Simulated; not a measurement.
## Molecular dynamics of CH12OSi4 (part 1 of 2)

System: CH12OSi4.
Method: RKS PBE0/STO-3G.

It belongs to a series of runs on one base structure; here: dynamics from the start. Figures and captions count atoms from 1; the log counts them from 0 in places.

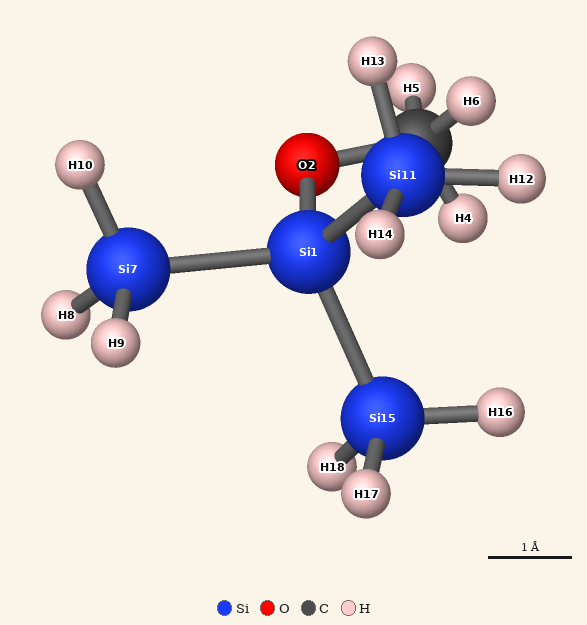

The starting structure (ball-and-stick view, seen at a tilt; atoms are numbered from 1 in the order of the input). Bond lengths as drawn: C–H 1.11 Å, C–O 1.45 Å, H–Si 1.44 Å, O–Si 1.74 Å and Si–Si 2.26 Å.

## Input
```yaml
crystal:
  periodic: [false, false, false]
  atoms:
    - { symbol: Si, position_ang: [0.013999, -0.078825, 0.013086] }
    - { symbol: O, position_ang: [0.232448, -0.305817, 1.727936] }
    - { symbol: C, position_ang: [-1.040275, -0.39841, 2.411238] }
    - { symbol: H, position_ang: [-1.662489, -1.257493, 2.080116] }
    - { symbol: H, position_ang: [-0.832508, -0.538563, 3.488076] }
    - { symbol: H, position_ang: [-1.666502, 0.514204, 2.311547] }
    - { symbol: Si, position_ang: [2.124002, 0.054955, -0.771493] }
    - { symbol: H, position_ang: [2.879869, -1.135398, -0.462879] }
    - { symbol: H, position_ang: [2.110228, 0.205516, -2.207414] }
    - { symbol: H, position_ang: [2.825966, 1.188844, -0.219163] }
    - { symbol: Si, position_ang: [-1.122395, 1.831052, -0.422808] }
    - { symbol: H, position_ang: [-2.532374, 1.709275, -0.135224] }
    - { symbol: H, position_ang: [-0.612429, 2.946242, 0.339504] }
    - { symbol: H, position_ang: [-0.997313, 2.165009, -1.822235] }
    - { symbol: Si, position_ang: [-1.070853, -1.83494, -0.918251] }
    - { symbol: H, position_ang: [-2.45869, -1.896556, -0.523286] }
    - { symbol: H, position_ang: [-1.039175, -1.718782, -2.35755] }
    - { symbol: H, position_ang: [-0.457011, -3.094213, -0.568099] }
basis:
  gaussian: { orbitals: STO-3G }
hamiltonian:
  xc: pbe0
md:
  timestep: 0.5
  n_steps: 100
  ensemble: nve
  temperature: 400.0
  initial_velocities: maxwell_boltzmann
  seed: 592083
```

Launch command:
```bash
dft run input.yaml --threads 1 --pin off --max-ram 2048MiB --backend cpu --events-out ev --progress --plain --runs-dir out
```

## The program's output
```
Engine: dft, x86_64-unknown-linux-gnu
Functional definition: PBE0
  parameter a = 0.25
  parameter kappa = 0.804
  parameter beta = 0.06672455060314922
  exchange = (1 - a)*pbe_x(kappa = kappa, mu = beta*pi^2/3) + a*exact_x
  correlation = pbe_c(beta = beta)
784 factors; integrals over basis functions are off by at most 1.4e-5 eV
mean field evaluation 1: about -34366.3503 eV, gradient 2.8e1 eV
mean field evaluation 2: about -34365.5860 eV, gradient 3.4e1 eV
mean field evaluation 4: about -34369.0025 eV, gradient 6.6e-1 eV
mean field evaluation 8: about -34368.9546 eV, gradient 1.7e-2 eV
mean field -34368.95456036 eV, -1263.0357839792 hartree, gradient 2.7e-5 eV, S^2 0.000000; 0 other end points of the search recorded, 0 dependent functions left out
the calculation of the forces begins
reference -34368.95458325 eV, -1263.0357848203 hartree; 41, 41 occupied and 17, 17 virtual orbitals, 784 factors
md step     0: t =     0.00 fs  T =   400.0 K  F+E_penalty+E_count = -34368.95456036 eV  E_kin = 0.827264 eV  conserved = -34368.12729637 eV  (21 SCF iters)
these checks for a lower state are left out or cut short: starts, cluster_reference, orbital_swaps, neighbouring_geometries, increment
784 factors; integrals over basis functions are off by at most 1.4e-5 eV
mean field evaluation 16: about -34368.9343 eV, gradient 1.4e-1 eV
mean field -34368.93437326 eV, -1263.0350421168 hartree, gradient 1.7e-5 eV, S^2 0.000000; 0 other end points of the search recorded, 0 dependent functions left out
the calculation of the forces begins
reference -34368.93439611 eV, -1263.0350429564 hartree; 41, 41 occupied and 17, 17 virtual orbitals, 784 factors
md step     1: t =     0.50 fs  T =   390.3 K  F+E_penalty+E_count = -34368.93437326 eV  E_kin = 0.807293 eV  conserved = -34368.12708063 eV  (26 SCF iters)
[... from here on the SCF iterations and repeated set-up lines of each step are left out, up to the last step ...]
md step     2: t =     1.00 fs  T =   363.5 K  F+E_penalty+E_count = -34368.87799202 eV  E_kin = 0.751734 eV  conserved = -34368.12625754 eV  (26 SCF iters)
md step     3: t =     1.50 fs  T =   325.7 K  F+E_penalty+E_count = -34368.79864364 eV  E_kin = 0.673626 eV  conserved = -34368.12501716 eV  (26 SCF iters)
md step     4: t =     2.00 fs  T =   286.3 K  F+E_penalty+E_count = -34368.71586062 eV  E_kin = 0.592126 eV  conserved = -34368.12373460 eV  (26 SCF iters)
md step     5: t =     2.50 fs  T =   254.7 K  F+E_penalty+E_count = -34368.64963892 eV  E_kin = 0.526788 eV  conserved = -34368.12285124 eV  (26 SCF iters)
md step     6: t =     3.00 fs  T =   237.4 K  F+E_penalty+E_count = -34368.61369584 eV  E_kin = 0.491014 eV  conserved = -34368.12268193 eV  (25 SCF iters)
md step     7: t =     3.50 fs  T =   235.7 K  F+E_penalty+E_count = -34368.61071041 eV  E_kin = 0.487455 eV  conserved = -34368.12325557 eV  (26 SCF iters)
md step     8: t =     4.00 fs  T =   245.4 K  F+E_penalty+E_count = -34368.63186861 eV  E_kin = 0.507565 eV  conserved = -34368.12430383 eV  (26 SCF iters)
md step     9: t =     4.50 fs  T =   258.9 K  F+E_penalty+E_count = -34368.66088789 eV  E_kin = 0.535482 eV  conserved = -34368.12540545 eV  (26 SCF iters)
md step    10: t =     5.00 fs  T =   268.0 K  F+E_penalty+E_count = -34368.68043139 eV  E_kin = 0.554252 eV  conserved = -34368.12617945 eV  (26 SCF iters)
md step    11: t =     5.50 fs  T =   266.7 K  F+E_penalty+E_count = -34368.67801409 eV  E_kin = 0.551595 eV  conserved = -34368.12641916 eV  (26 SCF iters)
md step    12: t =     6.00 fs  T =   253.0 K  F+E_penalty+E_count = -34368.64934004 eV  E_kin = 0.523220 eV  conserved = -34368.12611967 eV  (26 SCF iters)
md step    13: t =     6.50 fs  T =   228.8 K  F+E_penalty+E_count = -34368.59854621 eV  E_kin = 0.473115 eV  conserved = -34368.12543083 eV  (26 SCF iters)
md step    14: t =     7.00 fs  T =   198.9 K  F+E_penalty+E_count = -34368.53600147 eV  E_kin = 0.411424 eV  conserved = -34368.12457730 eV  (26 SCF iters)
md step    15: t =     7.50 fs  T =   169.7 K  F+E_penalty+E_count = -34368.47484142 eV  E_kin = 0.351058 eV  conserved = -34368.12378296 eV  (26 SCF iters)
md step    16: t =     8.00 fs  T =   147.1 K  F+E_penalty+E_count = -34368.42744590 eV  E_kin = 0.304233 eV  conserved = -34368.12321272 eV  (22 SCF iters)
md step    17: t =     8.50 fs  T =   135.3 K  F+E_penalty+E_count = -34368.40279823 eV  E_kin = 0.279853 eV  conserved = -34368.12294493 eV  (20 SCF iters)
md step    18: t =     9.00 fs  T =   136.4 K  F+E_penalty+E_count = -34368.40516942 eV  E_kin = 0.282188 eV  conserved = -34368.12298113 eV  (20 SCF iters)
md step    19: t =     9.50 fs  T =   150.2 K  F+E_penalty+E_count = -34368.43401133 eV  E_kin = 0.310733 eV  conserved = -34368.12327802 eV  (20 SCF iters)
md step    20: t =    10.00 fs  T =   174.5 K  F+E_penalty+E_count = -34368.48459831 eV  E_kin = 0.360820 eV  conserved = -34368.12377785 eV  (20 SCF iters)
md step    21: t =    10.50 fs  T =   205.3 K  F+E_penalty+E_count = -34368.54896777 eV  E_kin = 0.424548 eV  conserved = -34368.12441970 eV  (20 SCF iters)
md step    22: t =    11.00 fs  T =   237.8 K  F+E_penalty+E_count = -34368.61697389 eV  E_kin = 0.491847 eV  conserved = -34368.12512733 eV  (26 SCF iters)
md step    23: t =    11.50 fs  T =   266.8 K  F+E_penalty+E_count = -34368.67756404 eV  E_kin = 0.551766 eV  conserved = -34368.12579785 eV  (26 SCF iters)
md step    24: t =    12.00 fs  T =   287.3 K  F+E_penalty+E_count = -34368.72046251 eV  E_kin = 0.594166 eV  conserved = -34368.12629614 eV  (26 SCF iters)
md step    25: t =    12.50 fs  T =   295.8 K  F+E_penalty+E_count = -34368.73830484 eV  E_kin = 0.611831 eV  conserved = -34368.12647387 eV  (26 SCF iters)
md step    26: t =    13.00 fs  T =   291.4 K  F+E_penalty+E_count = -34368.72888158 eV  E_kin = 0.602660 eV  conserved = -34368.12622165 eV  (26 SCF iters)
md step    27: t =    13.50 fs  T =   276.2 K  F+E_penalty+E_count = -34368.69668237 eV  E_kin = 0.571139 eV  conserved = -34368.12554379 eV  (26 SCF iters)
md step    28: t =    14.00 fs  T =   255.3 K  F+E_penalty+E_count = -34368.65266292 eV  E_kin = 0.528053 eV  conserved = -34368.12460979 eV  (26 SCF iters)
md step    29: t =    14.50 fs  T =   235.9 K  F+E_penalty+E_count = -34368.61151823 eV  E_kin = 0.487786 eV  conserved = -34368.12373245 eV  (26 SCF iters)
md step    30: t =    15.00 fs  T =   224.2 K  F+E_penalty+E_count = -34368.58687973 eV  E_kin = 0.463633 eV  conserved = -34368.12324694 eV  (26 SCF iters)
md step    31: t =    15.50 fs  T =   223.8 K  F+E_penalty+E_count = -34368.58628589 eV  E_kin = 0.462947 eV  conserved = -34368.12333860 eV  (26 SCF iters)
md step    32: t =    16.00 fs  T =   234.2 K  F+E_penalty+E_count = -34368.60839765 eV  E_kin = 0.484452 eV  conserved = -34368.12394604 eV  (26 SCF iters)
md step    33: t =    16.50 fs  T =   251.0 K  F+E_penalty+E_count = -34368.64387957 eV  E_kin = 0.519071 eV  conserved = -34368.12480835 eV  (26 SCF iters)
md step    34: t =    17.00 fs  T =   267.7 K  F+E_penalty+E_count = -34368.67928989 eV  E_kin = 0.553676 eV  conserved = -34368.12561358 eV  (26 SCF iters)
md step    35: t =    17.50 fs  T =   278.4 K  F+E_penalty+E_count = -34368.70181458 eV  E_kin = 0.575677 eV  conserved = -34368.12613803 eV  (22 SCF iters)
md step    36: t =    18.00 fs  T =   278.7 K  F+E_penalty+E_count = -34368.70278615 eV  E_kin = 0.576491 eV  conserved = -34368.12629516 eV  (26 SCF iters)
md step    37: t =    18.50 fs  T =   267.4 K  F+E_penalty+E_count = -34368.67919990 eV  E_kin = 0.553098 eV  conserved = -34368.12610206 eV  (26 SCF iters)
md step    38: t =    19.00 fs  T =   245.6 K  F+E_penalty+E_count = -34368.63361639 eV  E_kin = 0.507989 eV  conserved = -34368.12562785 eV  (26 SCF iters)
md step    39: t =    19.50 fs  T =   216.7 K  F+E_penalty+E_count = -34368.57316407 eV  E_kin = 0.448198 eV  conserved = -34368.12496580 eV  (26 SCF iters)
md step    40: t =    20.00 fs  T =   185.6 K  F+E_penalty+E_count = -34368.50807558 eV  E_kin = 0.383846 eV  conserved = -34368.12422911 eV  (26 SCF iters)
md step    41: t =    20.50 fs  T =   157.8 K  F+E_penalty+E_count = -34368.44988067 eV  E_kin = 0.326338 eV  conserved = -34368.12354316 eV  (20 SCF iters)
md step    42: t =    21.00 fs  T =   138.4 K  F+E_penalty+E_count = -34368.40935980 eV  E_kin = 0.286323 eV  conserved = -34368.12303654 eV  (20 SCF iters)
md step    43: t =    21.50 fs  T =   131.4 K  F+E_penalty+E_count = -34368.39447703 eV  E_kin = 0.271660 eV  conserved = -34368.12281702 eV  (20 SCF iters)
md step    44: t =    22.00 fs  T =   138.2 K  F+E_penalty+E_count = -34368.40866720 eV  E_kin = 0.285722 eV  conserved = -34368.12294507 eV  (20 SCF iters)
md step    45: t =    22.50 fs  T =   157.8 K  F+E_penalty+E_count = -34368.44987122 eV  E_kin = 0.326447 eV  conserved = -34368.12342408 eV  (20 SCF iters)
md step    46: t =    23.00 fs  T =   186.8 K  F+E_penalty+E_count = -34368.51055562 eV  E_kin = 0.386378 eV  conserved = -34368.12417718 eV  (20 SCF iters)
md step    47: t =    23.50 fs  T =   219.4 K  F+E_penalty+E_count = -34368.57888319 eV  E_kin = 0.453809 eV  conserved = -34368.12507434 eV  (26 SCF iters)
md step    48: t =    24.00 fs  T =   249.0 K  F+E_penalty+E_count = -34368.64089187 eV  E_kin = 0.514966 eV  conserved = -34368.12592598 eV  (26 SCF iters)
md step    49: t =    24.50 fs  T =   269.3 K  F+E_penalty+E_count = -34368.68353219 eV  E_kin = 0.557018 eV  conserved = -34368.12651463 eV  (26 SCF iters)
md step    50: t =    25.00 fs  T =   276.3 K  F+E_penalty+E_count = -34368.69809247 eV  E_kin = 0.571452 eV  conserved = -34368.12664057 eV  (26 SCF iters)
md step    51: t =    25.50 fs  T =   269.3 K  F+E_penalty+E_count = -34368.68324234 eV  E_kin = 0.557047 eV  conserved = -34368.12619497 eV  (26 SCF iters)
md step    52: t =    26.00 fs  T =   252.1 K  F+E_penalty+E_count = -34368.64655144 eV  E_kin = 0.521308 eV  conserved = -34368.12524342 eV  (26 SCF iters)
md step    53: t =    26.50 fs  T =   231.7 K  F+E_penalty+E_count = -34368.60327182 eV  E_kin = 0.479209 eV  conserved = -34368.12406285 eV  (26 SCF iters)
md step    54: t =    27.00 fs  T =   217.0 K  F+E_penalty+E_count = -34368.57189923 eV  E_kin = 0.448809 eV  conserved = -34368.12309055 eV  (22 SCF iters)
md step    55: t =    27.50 fs  T =   215.1 K  F+E_penalty+E_count = -34368.56752470 eV  E_kin = 0.444797 eV  conserved = -34368.12272753 eV  (20 SCF iters)
md step    56: t =    28.00 fs  T =   228.5 K  F+E_penalty+E_count = -34368.59574382 eV  E_kin = 0.472602 eV  conserved = -34368.12314212 eV  (20 SCF iters)
md step    57: t =    28.50 fs  T =   254.3 K  F+E_penalty+E_count = -34368.65013953 eV  E_kin = 0.525969 eV  conserved = -34368.12417082 eV  (26 SCF iters)
md step    58: t =    29.00 fs  T =   285.0 K  F+E_penalty+E_count = -34368.71474859 eV  E_kin = 0.589337 eV  conserved = -34368.12541174 eV  (26 SCF iters)
md step    59: t =    29.50 fs  T =   311.3 K  F+E_penalty+E_count = -34368.77016784 eV  E_kin = 0.643745 eV  conserved = -34368.12642309 eV  (26 SCF iters)
md step    60: t =    30.00 fs  T =   325.6 K  F+E_penalty+E_count = -34368.80025827 eV  E_kin = 0.673333 eV  conserved = -34368.12692497 eV  (26 SCF iters)
md step    61: t =    30.50 fs  T =   323.8 K  F+E_penalty+E_count = -34368.79660131 eV  E_kin = 0.669744 eV  conserved = -34368.12685728 eV  (26 SCF iters)
md step    62: t =    31.00 fs  T =   306.2 K  F+E_penalty+E_count = -34368.75964612 eV  E_kin = 0.633314 eV  conserved = -34368.12633197 eV  (26 SCF iters)
md step    63: t =    31.50 fs  T =   276.4 K  F+E_penalty+E_count = -34368.69713198 eV  E_kin = 0.571586 eV  conserved = -34368.12554580 eV  (26 SCF iters)
md step    64: t =    32.00 fs  T =   240.0 K  F+E_penalty+E_count = -34368.62111520 eV  E_kin = 0.496418 eV  conserved = -34368.12469676 eV  (26 SCF iters)
md step    65: t =    32.50 fs  T =   203.5 K  F+E_penalty+E_count = -34368.54484045 eV  E_kin = 0.420896 eV  conserved = -34368.12394483 eV  (26 SCF iters)
md step    66: t =    33.00 fs  T =   172.5 K  F+E_penalty+E_count = -34368.48015130 eV  E_kin = 0.356750 eV  conserved = -34368.12340164 eV  (19 SCF iters)
md step    67: t =    33.50 fs  T =   151.1 K  F+E_penalty+E_count = -34368.43566691 eV  E_kin = 0.312535 eV  conserved = -34368.12313188 eV  (19 SCF iters)
md step    68: t =    34.00 fs  T =   141.5 K  F+E_penalty+E_count = -34368.41570631 eV  E_kin = 0.292551 eV  conserved = -34368.12315550 eV  (19 SCF iters)
md step    69: t =    34.50 fs  T =   143.3 K  F+E_penalty+E_count = -34368.41990659 eV  E_kin = 0.296448 eV  conserved = -34368.12345852 eV  (19 SCF iters)
md step    70: t =    35.00 fs  T =   154.5 K  F+E_penalty+E_count = -34368.44347897 eV  E_kin = 0.319491 eV  conserved = -34368.12398823 eV  (20 SCF iters)
md step    71: t =    35.50 fs  T =   170.9 K  F+E_penalty+E_count = -34368.47810263 eV  E_kin = 0.353449 eV  conserved = -34368.12465390 eV  (26 SCF iters)
md step    72: t =    36.00 fs  T =   187.6 K  F+E_penalty+E_count = -34368.51340110 eV  E_kin = 0.388063 eV  conserved = -34368.12533814 eV  (26 SCF iters)
md step    73: t =    36.50 fs  T =   199.7 K  F+E_penalty+E_count = -34368.53886162 eV  E_kin = 0.412958 eV  conserved = -34368.12590409 eV  (22 SCF iters)
md step    74: t =    37.00 fs  T =   203.0 K  F+E_penalty+E_count = -34368.54602524 eV  E_kin = 0.419814 eV  conserved = -34368.12621149 eV  (26 SCF iters)
md step    75: t =    37.50 fs  T =   195.6 K  F+E_penalty+E_count = -34368.53068429 eV  E_kin = 0.404544 eV  conserved = -34368.12614022 eV  (26 SCF iters)
md step    76: t =    38.00 fs  T =   178.4 K  F+E_penalty+E_count = -34368.49467358 eV  E_kin = 0.369039 eV  conserved = -34368.12563505 eV  (26 SCF iters)
md step    77: t =    38.50 fs  T =   155.6 K  F+E_penalty+E_count = -34368.44655962 eV  E_kin = 0.321793 eV  conserved = -34368.12476704 eV  (26 SCF iters)
md step    78: t =    39.00 fs  T =   133.7 K  F+E_penalty+E_count = -34368.40035676 eV  E_kin = 0.276589 eV  conserved = -34368.12376786 eV  (26 SCF iters)
md step    79: t =    39.50 fs  T =   120.3 K  F+E_penalty+E_count = -34368.37183017 eV  E_kin = 0.248845 eV  conserved = -34368.12298537 eV  (20 SCF iters)
md step    80: t =    40.00 fs  T =   121.1 K  F+E_penalty+E_count = -34368.37316073 eV  E_kin = 0.250423 eV  conserved = -34368.12273727 eV  (20 SCF iters)
md step    81: t =    40.50 fs  T =   137.8 K  F+E_penalty+E_count = -34368.40815124 eV  E_kin = 0.285006 eV  conserved = -34368.12314547 eV  (20 SCF iters)
md step    82: t =    41.00 fs  T =   167.5 K  F+E_penalty+E_count = -34368.47041983 eV  E_kin = 0.346359 eV  conserved = -34368.12406078 eV  (20 SCF iters)
md step    83: t =    41.50 fs  T =   203.3 K  F+E_penalty+E_count = -34368.54562592 eV  E_kin = 0.420478 eV  conserved = -34368.12514761 eV  (26 SCF iters)
md step    84: t =    42.00 fs  T =   237.2 K  F+E_penalty+E_count = -34368.61654239 eV  E_kin = 0.490489 eV  conserved = -34368.12605361 eV  (26 SCF iters)
md step    85: t =    42.50 fs  T =   262.0 K  F+E_penalty+E_count = -34368.66848737 eV  E_kin = 0.541936 eV  conserved = -34368.12655115 eV  (26 SCF iters)
md step    86: t =    43.00 fs  T =   273.9 K  F+E_penalty+E_count = -34368.69297129 eV  E_kin = 0.566389 eV  conserved = -34368.12658191 eV  (26 SCF iters)
md step    87: t =    43.50 fs  T =   272.0 K  F+E_penalty+E_count = -34368.68878342 eV  E_kin = 0.562561 eV  conserved = -34368.12622244 eV  (26 SCF iters)
md step    88: t =    44.00 fs  T =   258.9 K  F+E_penalty+E_count = -34368.66097469 eV  E_kin = 0.535360 eV  conserved = -34368.12561449 eV  (26 SCF iters)
md step    89: t =    44.50 fs  T =   238.8 K  F+E_penalty+E_count = -34368.61873061 eV  E_kin = 0.493823 eV  conserved = -34368.12490782 eV  (26 SCF iters)
md step    90: t =    45.00 fs  T =   217.0 K  F+E_penalty+E_count = -34368.57301373 eV  E_kin = 0.448781 eV  conserved = -34368.12423269 eV  (26 SCF iters)
md step    91: t =    45.50 fs  T =   198.6 K  F+E_penalty+E_count = -34368.53446375 eV  E_kin = 0.410774 eV  conserved = -34368.12368931 eV  (22 SCF iters)
md step    92: t =    46.00 fs  T =   187.8 K  F+E_penalty+E_count = -34368.51170831 eV  E_kin = 0.388350 eV  conserved = -34368.12335815 eV  (19 SCF iters)
md step    93: t =    46.50 fs  T =   187.0 K  F+E_penalty+E_count = -34368.51002031 eV  E_kin = 0.386720 eV  conserved = -34368.12330073 eV  (20 SCF iters)
md step    94: t =    47.00 fs  T =   196.7 K  F+E_penalty+E_count = -34368.53030656 eV  E_kin = 0.406755 eV  conserved = -34368.12355206 eV  (20 SCF iters)
md step    95: t =    47.50 fs  T =   214.9 K  F+E_penalty+E_count = -34368.56856902 eV  E_kin = 0.444467 eV  conserved = -34368.12410217 eV  (20 SCF iters)
md step    96: t =    48.00 fs  T =   237.5 K  F+E_penalty+E_count = -34368.61614880 eV  E_kin = 0.491279 eV  conserved = -34368.12486956 eV  (26 SCF iters)
md step    97: t =    48.50 fs  T =   258.9 K  F+E_penalty+E_count = -34368.66108474 eV  E_kin = 0.535389 eV  conserved = -34368.12569558 eV  (26 SCF iters)
md step    98: t =    49.00 fs  T =   272.8 K  F+E_penalty+E_count = -34368.69064651 eV  E_kin = 0.564273 eV  conserved = -34368.12637395 eV  (26 SCF iters)
md step    99: t =    49.50 fs  T =   274.6 K  F+E_penalty+E_count = -34368.69462977 eV  E_kin = 0.567938 eV  conserved = -34368.12669161 eV  (26 SCF iters)
these checks for a lower state are left out or cut short: starts, cluster_reference, orbital_swaps, neighbouring_geometries, increment
785 factors; integrals over basis functions are off by at most 1.6e-5 eV
mean field -34368.66863150 eV, -1263.0252762872 hartree, gradient 2.1e-5 eV, S^2 0.000000; 0 other end points of the search recorded, 0 dependent functions left out
the calculation of the forces begins
reference -34368.66865397 eV, -1263.0252771132 hartree; 41, 41 occupied and 17, 17 virtual orbitals, 785 factors
785 factors; integrals over basis functions are off by at most 1.6e-5 eV
mean field evaluation 768: about -34368.6686 eV, gradient 1.2e-3 eV
mean field -34368.66863150 eV, -1263.0252762872 hartree, gradient 2.1e-5 eV, S^2 0.000000; 1 other end points of the search recorded, 0 dependent functions left out
the calculation of the forces begins
reference -34368.66865397 eV, -1263.0252771132 hartree; 41, 41 occupied and 17, 17 virtual orbitals, 785 factors
md step   100: t =    50.00 fs  T =   262.1 K  F+E_penalty+E_count = -34368.66863150 eV  E_kin = 0.542129 eV  conserved = -34368.12650247 eV  (22 SCF iters)
```

Time and hardware: the PBE0/STO-3G dynamics run behind this (18 atoms in its input) took 20 min on one thread of Intel Xeon at 2.5 GHz (Skylake/Cascade Lake), with a peak memory of 0.17 GiB. The host was shared with other jobs. The program was a development build.
